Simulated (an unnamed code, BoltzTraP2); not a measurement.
**Band extrema and thermoelectric coefficients of LaP (invented, zincblende type)**

How do electrons and holes move in LaP (invented, zincblende type)? Find the band edges, their curvature and the transport coefficients against doping.

Program: the unnamed code. Level of theory: DFT PBE, scalar-relativistic, plane waves, PAW. Results are calculated unless marked as measured.

**1. Starting point**

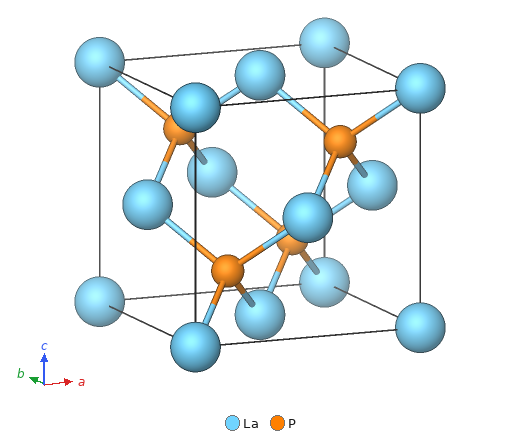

Start, viewed slightly off an axis; lanthanum blue, phosphorus orange. This picture shows the conventional cell, with its axes. Bonds to atoms that aren't drawn are left out. Some periodic images of atoms are drawn too.

**2. A first look on a coarse mesh**

A coarse mesh with broad smearing shows cheaply whether there is a gap and how far the cell is from rest. The later settings follow from it.

Input file input.yaml:

```yaml
crystal:
  lattice:
    - [0.0, 3.6604, 3.6604]
    - [3.6604, 0.0, 3.6604]
    - [3.6604, 3.6604, 0.0]
  atoms:
    - { symbol: La, position: [0.0, 0.0, 0.0] }
    - { symbol: P, position: [0.75, 0.75, 0.75] }
kpoints:
  mp_grid: { grid: [4, 4, 4] }
hamiltonian:
  xc: pbe
scf:
  occupations: { method: gaussian, width: 0.1 }
output:
  forces: true
  stress: true
  eigenvalues: true
```

Launch:

```
dft run input.yaml --threads 2 --pin off --max-ram 5120MiB --backend cpu --events-out ev --progress --plain --runs-dir out
```

Numbers of over 12 decimals in the logs are rounded to 6 here.

Log:

```text
Engine: dft, aarch64-unknown-linux-gnu
Pseudopotentials: kind: paw
Pseudopotential: La, paw, valence charge 11, recommended cutoff 420 eV (normal), La.paw
Pseudopotential: P, paw, valence charge 5, recommended cutoff 420 eV (normal), P.paw
Functional definition: PBE
  parameter kappa = 0.804
  parameter beta = 0.066725
  exchange = pbe_x(kappa = kappa, mu = beta*pi^2/3)
  correlation = pbe_c(beta = beta)
Crystal: 2 atoms, lattice volume = 98.088 Å³
Basis set: ecut = 420 eV, 1917 PW (Γ), exchange–correlation on 72×72×72 points (8 copies of the dense FFT grid, shifted against one another)
Bands: 12, of which v1, the nominal top of the filled ones, is band 8 counted from 1 (7 counted from 0)
Symmetry: 24 space group operations
Space group: F-43m (ITA 216), of the structure as read, at distance tolerance 4.6e-5 Å
k-points: 8 of 64 (time reversal used)
Non-local potential: La, projectors of the file, l = 0: 3, l = 1: 2, l = 2: 2, l = 3: 3
Non-local potential: P, projectors of the file, l = 0: 2, l = 1: 2, l = 2: 2
PAW form: soft (Blöchl's): semilocal exchange-correlation on the pseudo side does not see the compensation charge
PAW one-centre angular grid: La, 590 points (default); XC on 64 Gauss nodes
PAW one-centre angular grid: P, 110 points (default); XC on 64 Gauss nodes
Initial density: superposition of atomic densities (neutral atoms: chi_scale 0, normalization atom), corrected by the library's trained network
Initial wavefunctions: pseudopotential atomic-orbital guess
Functional: x = pbe(κ = 0.804, μ = 0.219515), c = pbe(β = 0.066725)
SCF iter   1: F=—  HF=-7007.252041 eV  |F-HF|=—  |Δ(HF+E_count)|=         —  Δρ=3.00e-3  dr2=1.58e-2  ethr=1.77e-3  ⟨swp⟩=4.6  Hψ=478  notcnv=0
preconditioner: auto → none  [insulator: Δε(μ)=1.454 eV  Ē_g=4.261 eV  σ=0.100 eV  W_gap=1.00  n_scr=14 (ndim 8)  ℏωp=10.6 eV  f_vac=0.027  D(μ)=0.00/eV (n_scr^D=0)  ε∞_Penn≈7.2]
SCF iter   2: F=—  HF=-7007.251773 eV  |F-HF|=—  |Δ(HF+E_count)|=   2.68e-4  Δρ=2.25e-3  dr2=1.33e-2  ethr=9.90e-5  ⟨swp⟩=2.9  Hψ=274  notcnv=0
SCF iter   3: F=—  HF=-7007.249099 eV  |F-HF|=—  |Δ(HF+E_count)|=   2.67e-3  Δρ=8.08e-4  dr2=4.87e-4  ethr=8.29e-5  ⟨swp⟩=2.0  Hψ=152  notcnv=0
SCF iter   4: F=—  HF=-7007.249960 eV  |F-HF|=—  |Δ(HF+E_count)|=   8.62e-4  Δρ=1.03e-4  dr2=1.16e-5  ethr=3.05e-6  ⟨swp⟩=3.1  Hψ=190  notcnv=0
SCF iter   5: F=—  HF=-7007.249968 eV  |F-HF|=—  |Δ(HF+E_count)|=   7.55e-6  Δρ=4.48e-5  dr2=1.39e-6  ethr=7.23e-8  ⟨swp⟩=2.0  Hψ=120  notcnv=0
SCF iter   6: F=—  HF=-7007.249970 eV  |F-HF|=—  |Δ(HF+E_count)|=   2.32e-6  Δρ=1.04e-5  dr2=1.07e-7  ethr=8.68e-9  ⟨swp⟩=2.6  Hψ=160  notcnv=0
SCF iter   7: F=-7007.249970 eV  HF=-7007.249970 eV  |F-HF|=3.67e-9  |Δ(HF+E_count)|=   3.81e-8  Δρ=1.81e-6  dr2=2.27e-9  ethr=6.25e-10  ⟨swp⟩=7.9  Hψ=573  notcnv=0
SCF 1 converged in 7 iterations: F = -7007.249970 eV  dr2 = 2.27e-9
  greatest PAW one-centre occupation: 0.972 electrons in one spin orbital (limit 2), on the La atom at site 0 (counted from 0), in its partial waves of l = 0
SCF converged after 7 iterations
Free energy (F): -7007.249970 eV
Harris-Foulkes:  -7007.249970 eV  (|F-HF|=3.67e-9)
Internal energy: -7007.249970 eV  (E = F + TS)
E sigma→0 (E₀):  -7007.249970 eV
Fermi energy:    3.919655 eV
--- Per-component energies (eV) ---
  E_band       = -130.725013
  E_kinetic    = 251.852047
  E_local      = -683.964235  (includes V_loc(G=0)·N_el)
  E_nonlocal   = 129.423013
  E_hartree    = 222.933705
  E_xc         = -196.344798
  E_vxc        = -202.184893  (∫ρ·V_xc dr)
  E_paw        = -5986.066379  (= ΣΔE_a)
  E_vpaw       = -71.717951  (= ΣTr[D̂ρ^β])
  E_aug_tail   = 0.000003  (compensation charges beyond the density's cutoff)
  E_ewald      = -745.083325
  E_smearing   = -0.000000  (= −TS)
  E_closure    = -0.000000  (closes the sum)
  Σ components = -7007.249970   (vs F -7007.249970, Δ=0.00e0)
--- Forces (eV/Å), atoms counted from 1 ---
  atom   1  La     0.00000000    -0.00000000    -0.00000000
  atom   2  P      0.00000000    -0.00000000     0.00000000
  max |Σ_I F_I| component: 1.53e-16 eV/Å
--- Stress (GPa, compression-positive) ---
       -7.809566       0.000000      -0.000000
        0.000000      -7.809566       0.000000
       -0.000000       0.000000      -7.809566
  P = ⅓ Tr σ = -7.8096 GPa (-78.096 kbar)
--- Band table (eV; the first three rows and the last of 8) ---
  k-point 0: bands = [... 4 lower, -4.6279, 2.5328, 2.5328, 2.5328, 4.6052, 5.0914, 5.0914, 5.0914]
  k-point 1: bands = [... 4 lower, -4.4989, 2.2975, 2.6667, 2.6667, 4.9314, 5.0756, 5.0846, 5.0846]
  k-point 2: bands = [... 4 lower, -4.3758, 2.3548, 2.7819, 2.7819, 4.9912, 5.0457, 5.0585, 5.0585]
  k-point 7: bands = [... 4 lower, -4.2921, 2.5383, 2.5427, 3.2202, 4.8263, 5.0488, 5.0618, 5.0824]
```

Elapsed: 0.75 s, on 2 threads of Arm Neoverse V2, shared host; peak memory 0.31 GiB; 1.3 s of CPU time.

A gap read on the k-mesh alone can miss the band edges.

Numbers from this step:

| Property | Result |
| --- | --- |
| free energy | -7007.2500 eV |
| pressure | -7.810 GPa |
| energy per atom | -3503.6250 eV |
| volume per atom | 49.04 Å³ |
| VBM k | 0.25, -0.5, -0.25 |
| CBM k | 0, 0, 0 |
| gap on the ground-state mesh | 1.385 eV |
| direct gap on the ground-state mesh | 1.606 eV |

The cell starts stretched (-7.8 GPa), and the mesh shows a gap of 1.38 eV.

**3. Relaxation, k-mesh 6×6×6**

Band edges move by tens of meV for each per cent of volume, so cell and ions are relaxed before anything is read from the bands.

input.yaml, the sections that differ from step 2:

```yaml
kpoints:
  mp_grid: { grid: [6, 6, 6] }
scf:
  occupations: { method: gaussian, width: 0.02 }
relax:
  adjacent_minimum: "off"
  f_tol: 0.005
  max_steps: 80
  cell: { stress_tol: 0.05 }
# crystal, hamiltonian, output: as in step 2
```

Log:

```text
[...]
Crystal: 2 atoms, lattice volume = 98.088 Å³
Basis set: ecut = 420 eV, 1917 PW (Γ), exchange–correlation on 72×72×72 points (8 copies of the dense FFT grid, shifted against one another)
Bands: 12, of which v1, the nominal top of the filled ones, is band 8 counted from 1 (7 counted from 0)
Symmetry: 24 space group operations
[...]
k-points: 16 of 216 (time reversal used)
[...]
SCF iter   1: F=—  HF=-7007.251479 eV  |F-HF|=—  |Δ(HF+E_count)|=         —  Δρ=3.00e-3  dr2=1.60e-2  ethr=1.77e-3  ⟨swp⟩=5.2  Hψ=1010  notcnv=0
[...]
SCF iter   6: F=-7007.249513 eV  HF=-7007.249513 eV  |F-HF|=7.84e-9  |Δ(HF+E_count)|=   1.95e-6  Δρ=4.46e-6  dr2=2.42e-8  ethr=6.25e-10  ⟨swp⟩=6.5  Hψ=1320  notcnv=0
SCF 1 converged in 6 iterations: F = -7007.249513 eV  dr2 = 2.42e-8
[...]
relax step   1: F+E_penalty+E_count = -7007.24951283 eV  Δ(F+E_penalty+E_count) = +0.000e0 eV  max|allowed force component| = 9.252e-18 eV/Å  Δτ_max = 0.0000 Å  P = -7.801 GPa  Ω = 98.088 Å³  (6 SCF iters, dr2 threshold 1.00e-7 eV, accepted)
Crystal: 2 atoms, lattice volume = 84.431 Å³
Basis set: ecut = 420 eV, 1639 PW (Γ), exchange–correlation on 72×72×72 points (8 copies of the dense FFT grid, shifted against one another)
[...]
iter 1 solved again at ethr=1.71e-4 eV; its pass at ethr=3.10e-3 eV (dr2=2.73e-2 eV) is discarded
[...]
SCF iter   6: F=-7007.823759 eV  HF=-7007.823759 eV  |F-HF|=1.08e-8  |Δ(HF+E_count)|=   7.48e-6  Δρ=6.93e-6  dr2=4.78e-8  ethr=1.25e-9  ⟨swp⟩=6.8  Hψ=1304  notcnv=0
SCF 2 converged in 6 iterations: F = -7007.823759 eV  dr2 = 4.78e-8
relax step   2: F+E_penalty+E_count = -7007.82375859 eV  Δ(F+E_penalty+E_count) = -5.742e-1 eV  max|allowed force component| = 1.966e-17 eV/Å  Δτ_max = 0.0000 Å  P = -5.238 GPa  Ω = 84.431 Å³  energy of the carried Pulay correction = +3.876e-4 eV  (6 SCF iters, dr2 threshold 2.00e-7 eV, accepted)
Crystal: 2 atoms, lattice volume = 72.104 Å³
Basis set: ecut = 420 eV, 1411 PW (Γ), exchange–correlation on 72×72×72 points (8 copies of the dense FFT grid, shifted against one another)
[...]
SCF iter   6: F=-7008.040000 eV  HF=-7008.040000 eV  |F-HF|=3.79e-8  |Δ(HF+E_count)|=   5.82e-6  Δρ=9.86e-6  dr2=9.09e-8  ethr=1.25e-9  ⟨swp⟩=6.2  Hψ=1255  notcnv=0
SCF 3 converged in 6 iterations: F = -7008.040000 eV  dr2 = 9.09e-8
relax step   3: F+E_penalty+E_count = -7008.04000042 eV  Δ(F+E_penalty+E_count) = -2.162e-1 eV  max|allowed force component| = 5.421e-17 eV/Å  Δτ_max = 0.0000 Å  P = +0.374 GPa  Ω = 72.104 Å³  energy of the carried Pulay correction = +7.910e-4 eV  (6 SCF iters, dr2 threshold 2.00e-7 eV, accepted)
[...]
relax step   4: F+E_penalty+E_count = -7008.04060795 eV  Δ(F+E_penalty+E_count) = -6.075e-4 eV  max|allowed force component| = 5.363e-17 eV/Å  Δτ_max = 0.0000 Å  P = -0.084 GPa  Ω = 72.811 Å³  energy of the carried Pulay correction = +7.663e-4 eV  (5 SCF iters, dr2 threshold 2.00e-7 eV, accepted)
[...]
relax step   5: F+E_penalty+E_count = -7008.04064721 eV  Δ(F+E_penalty+E_count) = -3.926e-5 eV  max|allowed force component| = 5.262e-17 eV/Å  Δτ_max = 0.0000 Å  P = -0.001 GPa  Ω = 72.680 Å³  energy of the carried Pulay correction = +7.708e-4 eV  (4 SCF iters, dr2 threshold 1.77e-8 eV, accepted)
Basis set: ecut = 420 eV, 1411 PW (Γ), exchange–correlation on 64×64×64 points (8 copies of the dense FFT grid, shifted against one another)
[...]
SCF iter   6: F=-7008.040003 eV  HF=-7008.040003 eV  |F-HF|=1.82e-12  |Δ(HF+E_count)|=  1.26e-10  Δρ=4.16e-8  dr2=1.24e-12  ethr=1.00e-12  ⟨swp⟩=7.1  Hψ=1065  notcnv=0
SCF 6 converged in 6 iterations: F = -7008.040003 eV  dr2 = 1.24e-12
relax step   6: F+E_penalty+E_count = -7008.04000276 eV  Δ(F+E_penalty+E_count) = +6.445e-4 eV  max|allowed force component| = 5.435e-17 eV/Å  Δτ_max = 0.0000 Å  P = -0.001 GPa  Ω = 72.680 Å³  stress off target by 1.17e-3 GPa  SCF on the basis re-selected at this cell (its energy is not comparable with the rows above)  (6 SCF iters)
basis re-selected at this cell: Δ(F+E_penalty+E_count) = +6.445e-4 eV, ΔP = -0.001 GPa vs the last step (what re-selecting the basis moved, of the pressure what is left beyond the Pulay correction that the steps carried, after the strain that the cell walked since its last selection, with what the two solves' SCF thresholds leave and, on support functions, any second-order correction that the steps lacked; it is no measure of the basis error at this ecutwfc). The dense FFT grid was sized anew with the basis: this SCF ran on 32×32×32 points, the steps before it on 36×36×36, so part of this shift can come from that change (see relax.cell in the input reference). [rest of the remark cut]
SCF converged after 6 iterations
Free energy (F): -7008.040003 eV
[...]
Internal energy: -7008.040003 eV  (E = F + TS)
E sigma→0 (E₀):  -7008.040003 eV
Fermi energy:    6.425315 eV
[...]
--- Stress (GPa, compression-positive) ---
       -0.001171      -0.000000      -0.000000
       -0.000000      -0.001171       0.000000
       -0.000000       0.000000      -0.001171
  P = ⅓ Tr σ = -0.0012 GPa (-0.012 kbar)
--- Band table (eV; the first three rows and the last of 16) ---
  k-point 0: bands = [... 4 lower, -2.7335, 4.4248, 4.4248, 4.4248, 7.3998, 8.4470, 8.4470, 8.4470]
  k-point 1: bands = [... 4 lower, -2.5794, 4.2800, 4.5369, 4.5369, 7.7944, 8.3177, 8.3177, 8.4250]
  k-point 2: bands = [... 4 lower, -2.2992, 4.3423, 4.7356, 4.7356, 8.0787, 8.2489, 8.2489, 8.3808]
  k-point 15: bands = [... 4 lower, -1.9713, 4.1558, 5.0999, 5.6498, 7.2009, 8.1800, 8.3443, 8.4400]
--- Relaxed structure (5 steps of the walk, 5 accepted, 1 SCFs on fresh bases) ---
  F+E_penalty+E_count = -7008.04000276 eV   max|allowed force component| = 5.435e-17 eV/Å   (the final SCF, on the basis selected at the relaxed cell)
  cell:  # Å, volume = 72.6803 Å³
    - [0, 3.312294, 3.312294]
    - [3.312294, 0, 3.312294]
    - [3.312294, 3.312294, 0]
  atoms:
    - { symbol: La, position: [0, 0, 0] }
    - { symbol: P, position: [0.750000, 0.750000, 0.750000] }
```

Elapsed: 8.6 s, on 2 threads; peak memory 0.36 GiB.

Step by step:

```tsv
step	energy less that of the first step (eV)	largest force component (eV/Å)	pressure (GPa)	volume (Å³)
1	0.0000	0.0000	-7.80	98.09
2	-0.5742	0.0000	-5.24	84.43
3	-0.7905	0.0000	0.37	72.10
4	-0.7911	0.0000	-0.08	72.81
5	-0.7911	0.0000	0.00	72.68
6*	-0.7905	0.0000	0.00	72.68
```

Relaxation steps marked * repeat the geometry before them on a plane-wave basis chosen anew for their cell, so energy and pressure can jump there.

Forces are held to the 24 operations that the run works with; a distortion that breaks them can't arise in this run.

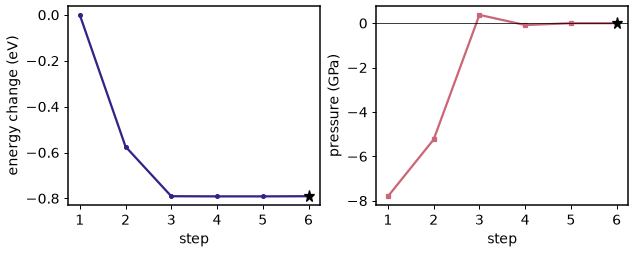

Energy and pressure along the relaxation. Stars mark steps on a basis chosen anew.

```tsv
conventional cell, symmetrised	before	after	change
a (Å)	7.321	6.625	-9.5 %
b (Å)	7.321	6.625	-9.5 %
c (Å)	7.321	6.625	-9.5 %
volume (Å³/atom)	49.04	36.34	-25.9 %
```

The relaxed structure:

```
La P
1.0
     0.00000    3.31229    3.31229
     3.31229    0.00000    3.31229
     3.31229    3.31229    0.00000
La P
1 1
Direct
  0.00000 0.00000 0.00000
  0.75000 0.75000 0.75000
```

Numbers from this step:

```yaml
free_energy: -7008.0400 eV
pressure: -0.001171 GPa
energy_per_atom: -3504.0200 eV
volume_per_atom: 36.34 Å³
vbm_k: 0.1667, -0.5, -0.3333
cbm_k: 0.1667, -0.5, -0.3333
gap_on_the_ground_state_mesh: 1.551 eV
direct_gap_on_the_ground_state_mesh: 1.551 eV
```

The relaxation ends with a pressure of 0.00 GPa.

**4. Relaxing the structure, k-mesh 8×8×8**

This relaxation starts from the cell in which the run before ended, with a plane-wave basis chosen for that cell.

input.yaml, the sections that differ from step 3:

```yaml
crystal:
  lattice:
    - [0.0, 3.312294215, 3.312294215]
    - [3.312294215, 0.0, 3.312294215]
    - [3.312294215, 3.312294215, 0.0]
  atoms:
    - { symbol: La, position: [0.0, 0.0, 0.0] }
    - { symbol: P, position: [0.75, 0.75, 0.75] }
kpoints:
  mp_grid: { grid: [8, 8, 8] }
output:
  forces: true
  stress: true
  eigenvalues: true
  write_density: true
  write_potential: true
  elf: true
  volumetric_format: npy
# hamiltonian, scf, relax: as in step 3
```

Log:

```text
[...]
Crystal: 2 atoms, lattice volume = 72.680 Å³
Basis set: ecut = 420 eV, 1411 PW (Γ), exchange–correlation on 64×64×64 points (8 copies of the dense FFT grid, shifted against one another)
Bands: 12, of which v1, the nominal top of the filled ones, is band 8 counted from 1 (7 counted from 0)
Symmetry: 24 space group operations
[...]
k-points: 29 of 512 (time reversal used)
[...]
k-point 28: bands = [... 4 lower, -1.9681, 4.5239, 4.6832, 5.6516, 7.1769, 8.1734, 8.3420, 8.4323]
--- Relaxed structure (1 steps of the walk, 1 accepted, 1 SCFs on fresh bases) ---
[...]
cell:  # Å, volume = 72.6803 Å³
    - [0.0, 3.312294215, 3.312294215]
    - [3.312294215, 0.0, 3.312294215]
    - [3.312294215, 3.312294215, 0.0]
  atoms:
    - { symbol: La, position: [0.0, 0.0, 0.0] }
    - { symbol: P, position: [0.75, 0.75, 0.75] }
[key lines of the parts left out:]
SCF converged after 5 iterations
Free energy (F): -7008.039786 eV
Fermi energy:    6.414272 eV
P = ⅓ Tr σ = 0.0028 GPa (0.028 kbar)
```

It took 4.1 s on 2 threads; peak memory 0.37 GiB.

Little changed from the start: no atom moved by 0.005 Å and no cell edge by 0.1 %.

Numbers from this step:

* free energy: -7008.0398 eV
* pressure: 0.002802 GPa
* energy per atom: -3504.0199 eV
* VBM k: 0.25, -0.5, -0.25
* CBM k: 0.25, -0.5, -0.25
* gap on the ground-state mesh: 1.525 eV
* direct gap on the ground-state mesh: 1.525 eV

Between step 3 and this run (k-mesh 8×8×8) the value for the gap on the ground-state mesh moves from 1.55 eV to 1.53 eV.

**5. Tighter thresholds**

The runs that follow take small differences, which need a base closer to rest than an ordinary relaxation gives.

input.yaml: that of step 4 with these lines changed.

```diff
@@ -13,3 +13,3 @@
 scf:
-  occupations: { method: gaussian, width: 0.02 }
+  occupations: { method: fixed }
 output:
@@ -24,4 +24,4 @@
   adjacent_minimum: "off"
-  f_tol: 0.005
-  max_steps: 80
-  cell: { stress_tol: 0.05 }
+  f_tol: 0.001
+  max_steps: 60
+  cell: { stress_tol: 0.01 }
```

Log:

```text
[...]
Crystal: 2 atoms, lattice volume = 72.680 Å³
Basis set: ecut = 420 eV, 1411 PW (Γ), exchange–correlation on 64×64×64 points (8 copies of the dense FFT grid, shifted against one another)
Bands: 12, of which v1, the nominal top of the filled ones, is band 8 counted from 1 (7 counted from 0)
Symmetry: 24 space group operations
[...]
k-points: 29 of 512 (time reversal used)
[...]
SCF iter   1: F=—  HF=-7008.040103 eV  |F-HF|=—  |Δ(HF+E_count)|=         —  Δρ=2.14e-3  dr2=4.06e-3  ethr=1.77e-3  ⟨swp⟩=4.4  Hψ=1698  notcnv=0  defer=34
[...]
SCF iter   6: F=-7008.039786 eV  HF=-7008.039786 eV  |F-HF|=1.35e-8  |Δ(HF+E_count)|=   1.18e-6  Δρ=4.62e-6  dr2=8.75e-9  ethr=6.25e-10  ⟨swp⟩=15.3  Hψ=3210  notcnv=0
SCF 1 converged in 6 iterations: F = -7008.039786 eV  dr2 = 8.75e-9
[...]
relax step   1: F+E_penalty+E_count = -7008.03978556 eV  Δ(F+E_penalty+E_count) = +0.000e0 eV  max|allowed force component| = 3.180e-17 eV/Å  Δτ_max = 0.0000 Å  P = +0.003 GPa  Ω = 72.680 Å³  (6 SCF iters, dr2 threshold 1.00e-7 eV, accepted)
[...]
SCF iter   6: F=-7008.039786 eV  HF=-7008.039786 eV  |F-HF|=4.55e-12  |Δ(HF+E_count)|=  2.73e-12  Δρ=1.17e-8  dr2=7.54e-14  ethr=1.00e-12  ⟨swp⟩=11.9  Hψ=2346  notcnv=0
SCF 2 converged in 6 iterations: F = -7008.039786 eV  dr2 = 7.54e-14
relax step   2: F+E_penalty+E_count = -7008.03978556 eV  Δ(F+E_penalty+E_count) = -2.606e-9 eV  max|allowed force component| = 3.123e-17 eV/Å  Δτ_max = 0.0000 Å  P = +0.003 GPa  Ω = 72.680 Å³  stress off target by 2.80e-3 GPa  SCF on the basis re-selected at this cell (its energy is not comparable with the rows above)  (6 SCF iters)
[...]
SCF converged after 6 iterations
Free energy (F): -7008.039786 eV
[...]
Internal energy: -7008.039786 eV  (E = F + TS)
E sigma→0 (E₀):  -7008.039786 eV
Fermi energy:    5.651631 eV
[...]
--- Stress (GPa, compression-positive) ---
        0.002802      -0.000000      -0.000000
        0.000000       0.002802       0.000000
       -0.000000       0.000000       0.002802
  P = ⅓ Tr σ = 0.0028 GPa (0.028 kbar)
--- Band table (eV; the first three rows and the last of 29) ---
  k-point 0: bands = [... 4 lower, -2.7331, 4.4250, 4.4250, 4.4250, 7.4000, 8.4472, 8.4472, 8.4472]
  k-point 1: bands = [... 4 lower, -2.6418, 4.3237, 4.4914, 4.4914, 7.6581, 8.3662, 8.3662, 8.4336]
  k-point 2: bands = [... 4 lower, -2.4339, 4.2561, 4.6418, 4.6418, 7.9988, 8.2509, 8.2509, 8.4078]
  k-point 28: bands = [... 4 lower, -1.9681, 4.5239, 4.6832, 5.6516, 7.1769, 8.1734, 8.3420, 8.4323]
--- Relaxed structure (1 steps of the walk, 1 accepted, 1 SCFs on fresh bases) ---
[...]
cell:  # Å, volume = 72.6803 Å³
    - [0.0, 3.312294215, 3.312294215]
    - [3.312294215, 0.0, 3.312294215]
    - [3.312294215, 3.312294215, 0.0]
  atoms:
    - { symbol: La, position: [0.0, 0.0, 0.0] }
    - { symbol: P, position: [0.75, 0.75, 0.75] }
```

Wall time 4.1 s (2 threads); peak memory 0.37 GiB.

Little changed from the start: no atom moved by 0.005 Å and no cell edge by 0.1 %.

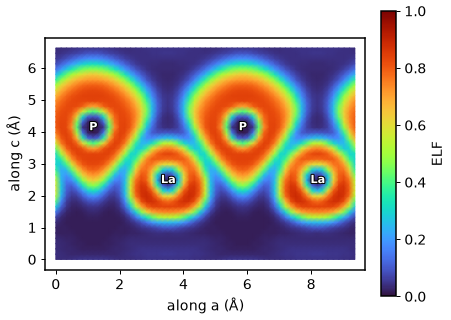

ELF in the ac plane of a cell with a along [110], b along [-110] and c along [001] of the cube at fractional y = 0.000, with atoms of La and P within 0.2 Å of it. It is the smooth field of the valence electrons, not physical close to the nuclei. The map starts off the cell's origin, so that atoms lie inside it.

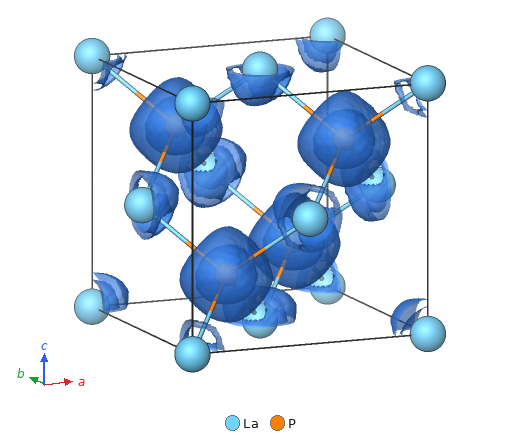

Surface of ELF = 0.81. Bonds to atoms that aren't drawn are left out.

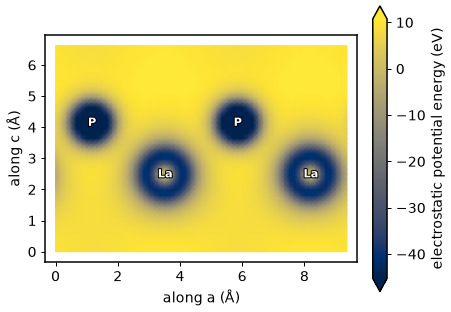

Electrostatic potential energy in the ac plane of a cell with a along [110], b along [-110] and c along [001] of the cube at fractional y = 0.000, with atoms of La and P within 0.2 Å of it. With pseudopotentials it is smooth inside the atoms' cores, unlike the true potential. The map starts off the cell's origin, so that atoms lie inside it.

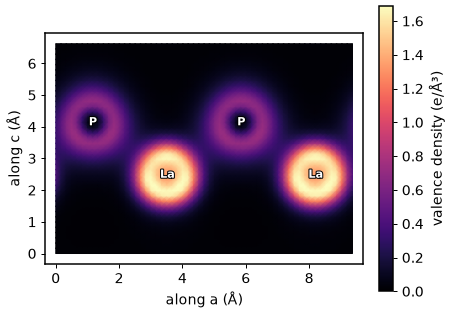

Valence density in the ac plane of a cell with a along [110], b along [-110] and c along [001] of the cube at fractional y = 0.000, with atoms of La and P within 0.2 Å of it. It is the smooth field of the valence electrons, not physical close to the nuclei. The map starts off the cell's origin, so that atoms lie inside it.

(Continued in part 2 of 3.)

[Launcher and loader lines and one remark on files are left out of these logs.]

[Logs are printed without paths, hosts, clocks, repeated set-up lines and the standing remarks that a program may print on its own settings, such as how far it seeks lower states.]

[Hosts, paths, dates, database ids (printed as entryN), source tags and the programs' standing remarks are cut or masked in the printed files.]
